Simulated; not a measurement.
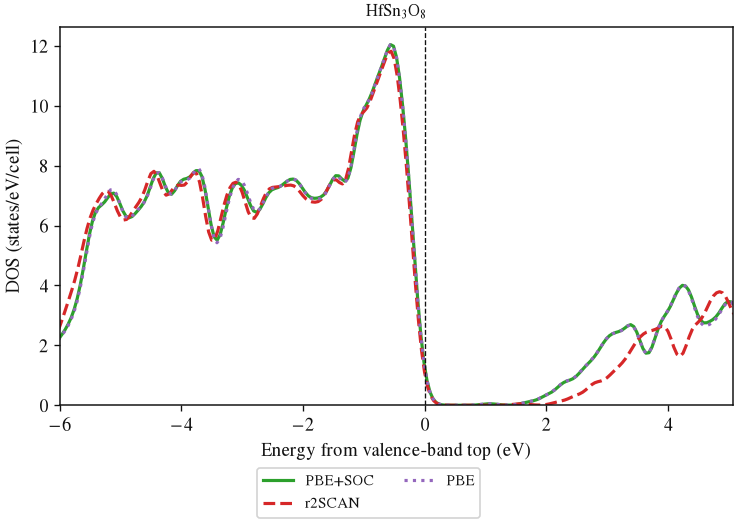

Total densities of states of HfSn$_{3}$O$_{8}$, space group Cmmm (No. 65), 12 atoms in the cell, cubic fluorite host type, by three methods on the same cell. The curves are built from the levels of the k mesh with Gaussians 0.3 eV wide, which also blur the band edges. Each is counted from its own valence-band top.

### How do the methods compare?

PBE+SOC gives a gap of 1.07 eV, r2SCAN gives a gap of 1.59 eV and PBE gives a gap of 1.07 eV.

Settings. PBE+SOC: DFT, PBE with spin-orbit coupling, plane waves, PAW, 4×4×8 k mesh, 420 eV cutoff. r2SCAN: DFT, r2SCAN, plane waves, PAW, no spin polarisation, 4×4×8 k mesh, 500 eV cutoff. PBE: DFT, PBE, plane waves, PAW, no spin polarisation, 4×4×8 k mesh, 420 eV cutoff, Fermi-Dirac smearing of 0.02 eV.

Timing: 3 timed runs behind this (inputs of 12 atoms) took 3.6 to 18 s of wall time each, on one NVIDIA H100 GPU, with 2 threads of AMD EPYC 7R13 (Zen 3). The machines were shared with other jobs. The program was a development build.
